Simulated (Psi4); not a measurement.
**Single-point calculation, with input and output: GaNH2F2**

The run: single-point calculation of GaNH2F2. Method and program: MN15/def2-SVP, RKS (Psi4 1.11).

The geometry comes from this level: PBE0-D4/def2-TZVP.

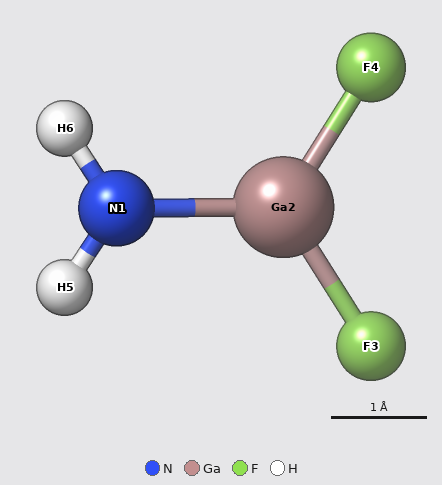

The structure (ball-and-stick view, seen on its broad side; atoms are numbered from 1 in the order of the input). Sticks mark near contacts. Bond lengths as drawn: F–Ga 1.74 Å, Ga–N 1.79 Å and H–N 1.01 Å.

## Key numbers

- outcome: converged
- total energy: −2180.191878 hartree
- basis functions: 84
- HOMO: −8.92 eV
- LUMO: −0.13 eV
- dipole moment: 3.33 D
- hardware: 1 thread of AMD EPYC (Zen 3), 24 GiB of memory available, shared host
- wall time: 27 s
- peak memory: 1 GiB

## Input file (calc.py)
```python
import psi4

psi4.set_memory('1600 MB')
psi4.set_num_threads(1)
psi4.set_output_file('run.log', False)

m = psi4.geometry("""
N     -0.297500     0.963700    -0.172700
Ga     0.284200    -0.715300     0.042000
F      1.685000    -1.101600     0.997700
F     -0.455300    -2.067700    -0.763400
H      0.025100     1.704800     0.425700
H     -1.199500     1.152100    -0.575400
symmetry c1
""")

psi4.set_options({
    'basis': 'def2-SVP',
    'puream': True,
    'scf_type': 'pk',
    'dft_radial_points': 99,
    'dft_spherical_points': 590,
    'd_convergence': 1e-08,
    'e_convergence': 1e-08,
})

E, wfn = psi4.energy('mn15', molecule=m, return_wfn=True)
print(f'mn15 energy: {E:.10f} Eh')
for k, v in sorted(psi4.core.scalar_variables().items()):
    print(f'{k:45s} {v:18.10f}')
```

Command:
```bash
python calc.py
```

## What the program printed
```
:10:01:54,23 INFO     [psi4.driver.task_planner:259] PLANNING Atomic:  keywords={'DFT_RADIAL_POINTS': 99, 'DFT_SPHERICAL_POINTS': 590, 'D_CONVERGENCE': 1e-08, 'E_CONVERGENCE': 1e-08, 'PUREAM': 1, 'SCF_TYPE': 'PK', 'function_kwargs': {}}
:10:01:54,27 INFO     [psi4.driver.driver:531] Compute energy(): method=mn15, basis=def2-svp, molecule=default, nre=296.37104627647915

    h
    h
    h

    -----------------------------------------------------------------------

    Memory:     1.5 GiB
    Threads:    1
                ecpint, einsums, f̶o̶r̶t̶e̶, gauxc, gcp, g̶d̶m̶a̶, geometric, g̶p̶u̶_̶d̶f̶c̶c̶,
                i̶n̶t̶e̶g̶r̶a̶t̶o̶r̶x̶x̶, i̶p̶i̶, libefp, m̶d̶i̶, m̶p̶2̶d̶, m̶r̶c̶c̶, ooo,
                o̶p̶e̶n̶f̶e̶r̶m̶i̶o̶n̶p̶s̶i̶4̶, pcmsolver, p̶s̶i̶4̶f̶o̶c̶k̶c̶i̶, p̶s̶i̶x̶a̶s̶,
                p̶y̶e̶i̶n̶s̶u̶m̶s̶, r̶e̶s̶p̶, s̶i̶m̶i̶n̶t̶, s̶n̶s̶m̶p̶2̶,
                v̶2̶r̶d̶m̶_̶c̶a̶s̶s̶c̶f̶

   => Loading Basis Set <=

    Name: DEF2-SVP
    Role: ORBITAL
    Keyword: BASIS

         ---------------------------------------------------------
                                   SCF
                              RKS Reference
                        1 Threads,   1525 MiB Core
         ---------------------------------------------------------

  ==> Geometry <==

    Molecular point group: c1
    Full point group: C1

    Geometry (in Angstrom), charge = 0, multiplicity = 1:

       Center              X                  Y                   Z               Mass
    ------------   -----------------  -----------------  -----------------  -----------------
         N           -0.603349540411     1.721299217554    -0.211555984767    14.003074004430
         GA          -0.021649540411     0.042299217554     0.003144015233    68.925573500000
         F            1.379150459589    -0.344000782446     0.958844015233    18.998403162730
         F           -0.761149540411    -1.310100782446    -0.802255984767    18.998403162730
         H           -0.280749540411     2.462399217554     0.386844015233     1.007825032230
         H           -1.505349540411     1.909699217554    -0.614255984767     1.007825032230

  Running in c1 symmetry.

  Rotational constants: A =      0.20229  B =      0.19051  C =      0.09820 [cm^-1]
  Rotational constants: A =   6064.50525  B =   5711.32641  C =   2943.94754 [MHz]
  Nuclear repulsion =  296.371046276479149

  Charge       = 0
  Multiplicity = 1
  Electrons    = 58
  Nalpha       = 29
  Nbeta        = 29

  ==> Algorithm <==

  SCF Algorithm Type is PK.
  DIIS enabled.
  MOM disabled.
  Fractional occupation disabled.
  Guess Type is SAD.
  Energy threshold   = 1.00e-08
  Density threshold  = 1.00e-08
  Integral threshold = 1.00e-12

  ==> Primary Basis <==

  Basis Set: DEF2-SVP
    Blend: DEF2-SVP
    Number of shells: 36
    Number of basis functions: 84
    Number of Cartesian functions: 90
    Spherical Harmonics?: true
    Max angular momentum: 2

  ==> DFT Potential <==

   => LibXC <=

    Version 7.1.2

   => Composite Functional: MN15 <=

   MN15 Hybrid Meta-GGA Exchange-Correlation Functional

    Deriv               =              1
    GGA                 =           TRUE
    Meta                =           TRUE

    Exchange Hybrid     =           TRUE
    MP2 Hybrid          =          FALSE

   => Exchange Functionals <=

    1.0000   XC_HYB_MGGA_X_MN15

   => Exact (HF) Exchange <=

    0.4400               HF

   => Correlation Functionals <=

    1.0000   XC_MGGA_C_MN15

   => LibXC Density Thresholds  <==

    XC_MGGA_C_MN15:  1.00E-15
    XC_HYB_MGGA_X_MN15:  1.00E-15

   => Molecular Quadrature <=

    Radial Scheme          =       TREUTLER
    Pruning Scheme         =           NONE
    Nuclear Scheme         =       TREUTLER

    Blocking Scheme        =         OCTREE
    BS radius alpha        =              1
    Pruning alpha          =              1
    Radial Points          =             99
    Spherical Points       =            590
    Total Points           =         335522
    Total Blocks           =           2444
    Max Points             =            256
    Max Functions          =             82
    Weights Tolerance      =       1.00E-15

  ==> Integral Setup <==

  Using in-core PK algorithm.
   Calculation information:
      Number of atoms:                   6
      Number of AO shells:              36
      Number of primitives:             76
      Number of atomic orbitals:        90
      Number of basis functions:        84

      Integral cutoff                 1.00e-12
      Number of threads:                 1

  Performing in-core PK
  Using 12748470 doubles for integral storage.
  We computed 194660 shell quartets total.
  Whereas there are 222111 unique shell quartets.

  ==> DiskJK: Disk-Based J/K Matrices <==

    J tasked:                  Yes
    K tasked:                  Yes
    wK tasked:                  No
    Memory [MiB]:              379
    Schwarz Cutoff:          1E-12

  Cached 50.0% of DFT collocation blocks in 0.691 [GiB].

  Minimum eigenvalue in the overlap matrix is 2.1133504565E-02.
  Reciprocal condition number of the overlap matrix is 4.5246648606E-03.
    Using symmetric orthogonalization.

  ==> Pre-Iterations <==

  SCF Guess: Superposition of Atomic Densities via on-the-fly atomic UHF (no occupation information).

   -------------------------
    Irrep   Nso     Nmo
   -------------------------
     A         84      84
   -------------------------
    Total      84      84
   -------------------------

  ==> Iterations <==

                        Total Energy        Delta E     RMS |[F,P]|

   @RKS iter SAD: -2176.37242346999255   -2.17637e+03   0.00000e+00
   @RKS iter   1: -2178.60198785967941   -2.22956e+00   3.00336e-02 DIIS/ADIIS
   @RKS iter   2: -2171.26366762475982    7.33832e+00   8.45979e-02 DIIS/ADIIS
   @RKS iter   3: -2179.94052258969168   -8.67685e+00   1.39346e-02 DIIS/ADIIS
   @RKS iter   4: -2180.18108987080723   -2.40567e-01   1.84643e-03 DIIS/ADIIS
   @RKS iter   5: -2180.19006471943658   -8.97485e-03   8.98177e-04 DIIS/ADIIS
   @RKS iter   6: -2180.19177274829917   -1.70803e-03   2.13339e-04 DIIS/ADIIS
   @RKS iter   7: -2180.19187486942928   -1.02121e-04   3.21485e-05 DIIS
   @RKS iter   8: -2180.19187768175607   -2.81233e-06   9.68884e-06 DIIS
   @RKS iter   9: -2180.19187789051102   -2.08755e-07   1.68812e-06 DIIS
   @RKS iter  10: -2180.19187789822718   -7.71615e-09   1.78932e-07 DIIS
   @RKS iter  11: -2180.19187789830357   -7.63976e-11   5.13410e-08 DIIS
   @RKS iter  12: -2180.19187789831312   -9.54969e-12   2.18027e-08 DIIS
   @RKS iter  13: -2180.19187789831722   -4.09273e-12   4.64323e-09 DIIS
  Energy and wave function converged.

  ==> Post-Iterations <==

   Electrons on quadrature grid:
      Ntotal   =   58.0000038331 ; deviation = 3.833e-06

    Orbital Energies [Eh]
    ---------------------

    Doubly Occupied:

       1A   -370.035218     2A    -44.919426     3A    -40.378236
       4A    -40.375571     5A    -40.375257     6A    -24.233277
       7A    -24.233253     8A    -14.107071     9A     -5.279389
      10A     -3.782502    11A     -3.768733    12A     -3.765728
      13A     -1.149591    14A     -1.144068    15A     -0.952424
      16A     -0.939859    17A     -0.937129    18A     -0.932905
      19A     -0.921438    20A     -0.868455    21A     -0.544401
      22A     -0.534783    23A     -0.471841    24A     -0.462312
      25A     -0.449365    26A     -0.428961    27A     -0.423413
      28A     -0.420130    29A     -0.327947

    Virtual:

      30A     -0.004868    31A      0.027553    32A      0.111007
      33A      0.119145    34A      0.167967    35A      0.204182
      36A      0.225417    37A      0.305176    38A      0.373996
      39A      0.396775    40A      0.441205    41A      0.461130
      42A      0.496530    43A      0.593296    44A      0.610191
      45A      0.757748    46A      0.813345    47A      0.821812
      48A      0.914294    49A      0.925697    50A      1.016750
      51A      1.251346    52A      1.307266    53A      1.312971
      54A      1.323959    55A      1.329612    56A      1.397652
      57A      1.460650    58A      1.615816    59A      1.744323
      60A      1.768425    61A      1.796069    62A      1.810155
      63A      2.000108    64A      2.012528    65A      2.019359
      66A      2.022748    67A      2.096949    68A      2.175855
      69A      2.186631    70A      2.550951    71A      2.568554
      72A      2.769186    73A      3.063914    74A      3.113088
      75A      3.116571    76A      3.120989    77A      3.139887
      78A      3.156204    79A      3.161269    80A      3.166199
      81A      3.246878    82A      3.267978    83A      3.430424
      84A      3.587390

    Final Occupation by Irrep:
              A
    DOCC [    29 ]
    NA   [    29 ]
    NB   [    29 ]

  @RKS Final Energy: -2180.19187789831722

   => Energetics <=

    Nuclear Repulsion Energy =            296.3710462764791487
    One-Electron Energy =               -3628.8924669489970256
    Two-Electron Energy =                1211.7051485126546595
    DFT Exchange-Correlation Energy =     -59.3756057384541904
    Empirical Dispersion Energy =           0.0000000000000000
    VV10 Nonlocal Energy =                  0.0000000000000000
    Total Energy =                      -2180.1918778983172160

Computation Completed

Properties will be evaluated at   0.000000,   0.000000,   0.000000 [a0]

Properties computed using the SCF density matrix

 Multipole Moments:

 ------------------------------------------------------------------------------------
     Multipole            Electronic (a.u.)      Nuclear  (a.u.)        Total (a.u.)
 ------------------------------------------------------------------------------------

 L = 1.  Multiply by 2.5417464519 to convert [e a0] to [Debye]
 Dipole X            :          1.5291533           -2.1139862           -0.5848330
 Dipole Y            :         -4.2075047            5.3773189            1.1698142
 Dipole Z            :          0.4507516           -0.3808689            0.0698827
 Magnitude           :                                                    1.3097245

 ------------------------------------------------------------------------------------

	total time  =         25 seconds =       0.42 minutes
```

## Standard output
```
mn15 energy: -2180.1918778983 Eh
CURRENT ENERGY                                  -2180.1918778983
CURRENT REFERENCE ENERGY                        -2180.1918778983
DD SOLVATION ENERGY                                 0.0000000000
DFT FUNCTIONAL TOTAL ENERGY                     -2180.1918778983
DFT TOTAL ENERGY                                -2180.1918778983
DFT VV10 ENERGY                                     0.0000000000
DFT XC ENERGY                                     -59.3756057385
GRID ELECTRONS ALPHA                               29.0000019165
GRID ELECTRONS BETA                                29.0000019165
GRID ELECTRONS TOTAL                               58.0000038331
NUCLEAR REPULSION ENERGY                          296.3710462765
ONE-ELECTRON ENERGY                             -3628.8924669490
PCM POLARIZATION ENERGY                             0.0000000000
PE ENERGY                                           0.0000000000
SCF ITERATION ENERGY                            -2180.1918778983
SCF ITERATIONS                                     13.0000000000
SCF TOTAL ENERGY                                -2180.1918778983
TWO-ELECTRON ENERGY                              1211.7051485127
XC GRID RADIAL POINTS                              99.0000000000
XC GRID SPHERICAL POINTS                          590.0000000000
XC GRID TOTAL POINTS                           335522.0000000000
```

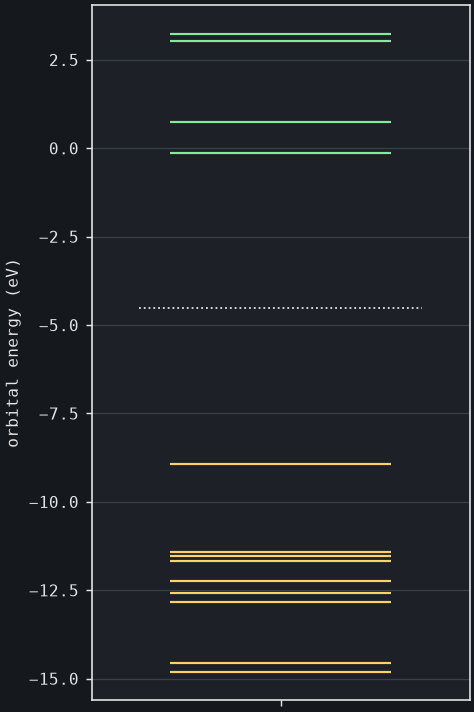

Orbital energies near the frontier; the dotted line parts filled from empty levels, and levels within 0.02 eV of each other stand side by side. Highest filled −8.92 eV, lowest empty −0.13 eV, 8.79 eV apart.
